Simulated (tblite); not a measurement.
**doublet C2H6BrOSi in tblite**

Aim: a geometry optimisation of C2H6BrOSi.

The results are computed with tblite 0.8.0.

## (1) The molecule

The species is C2H6BrOSi (11 atoms), typed as a doublet with charge 0. SMILES of the parent species: `CCO[SiH-]Br`. The shape is built from the SMILES string. That shape belongs to the parent species and isn't relaxed for this state. The run starts from this shape.

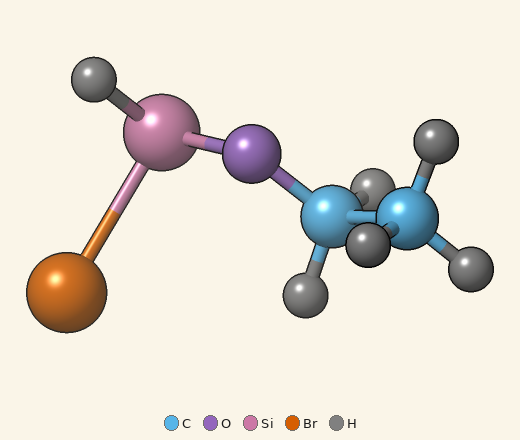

The structure, seen from a chosen angle (carbon blue, oxygen purple, silicon pink, bromine orange, hydrogen grey).

## (2) The job

xtb_job.py reads:

```python
"""GFN2-xTB geometry optimisation with ASE"""
import json
import numpy as np
from ase import Atoms
from rdkit import Chem
from rdkit.Chem import AllChem
from tblite.ase import TBLite
from ase.units import kcal, mol as mol_
from ase.units import Debye
from ase.optimize import FIRE2

rdmol = Chem.AddHs(Chem.MolFromSmiles('CCO[SiH-]Br'))
AllChem.EmbedMolecule(rdmol, randomSeed=1234)
AllChem.UFFOptimizeMolecule(rdmol, maxIters=200)
system = Atoms([a.GetSymbol() for a in rdmol.GetAtoms()], positions=rdmol.GetConformer().GetPositions())
start = system.get_positions()

system.calc = TBLite(
    method="GFN2-xTB",
    charge=0,
    multiplicity=2,
    max_iterations=60,
    electronic_temperature=500,
    spin_polarization=1.0,
    solvation=("alpb", "nmp"),
    verbosity=0,
)
opt = FIRE2(system, trajectory="opt.traj", logfile="-")
done = opt.run(fmax=0.05, steps=30)
print("converged:", done, "after", opt.nsteps, "steps")
print(f"Potential energy: {system.get_potential_energy() / (kcal / mol_):.6f} kcal/mol")
print(f"Dipole: {np.linalg.norm(system.get_dipole_moment()) / Debye:.4f} D")
for a, q in zip(system, system.get_charges()):
    print(f"{a.symbol}{a.index + 1} {q:+.4f}")
print("Final positions (angstrom):")
for a in system:
    print(f"{a.symbol:<2} {a.x:12.6f} {a.y:12.6f} {a.z:12.6f}")
print(f"largest displacement {np.linalg.norm(system.positions - start, axis=1).max():.4f} angstrom")
json.dump(dict(energy=system.get_potential_energy(), forces=system.get_forces().tolist(), dipole=system.get_dipole_moment().tolist(), charges=system.get_charges().tolist(),
               symbols=system.get_chemical_symbols(), start=start.tolist(), final=system.positions.tolist(), success=bool(done)), open("results.json", "w"))
```

Command:

```console
python xtb_job.py
```

Output:

```text
[18:03:50] UFFTYPER: Unrecognized charge state for atom: 3
[18:03:50] UFFTYPER: Unrecognized charge state for atom: 3
tblite.exceptions.TBLiteRuntimeError: String value for epsilon was not found among database of solvents

The above exception was the direct cause of the following exception:

ase.calculators.calculator.InputError: String value for epsilon was not found among database of solvents
```

Wall time 0.93 s (1 thread of Intel Xeon Platinum 8259CL at 2.50GHz (Skylake/Cascade Lake), shared host); peak memory 0.14 GiB.

## (3) What went wrong

The input was rejected.

The telling line is `ase.calculators.calculator.InputError: String value for epsilon was not found among database of solvents`. Cause: the input names a solvent that the program doesn't know.
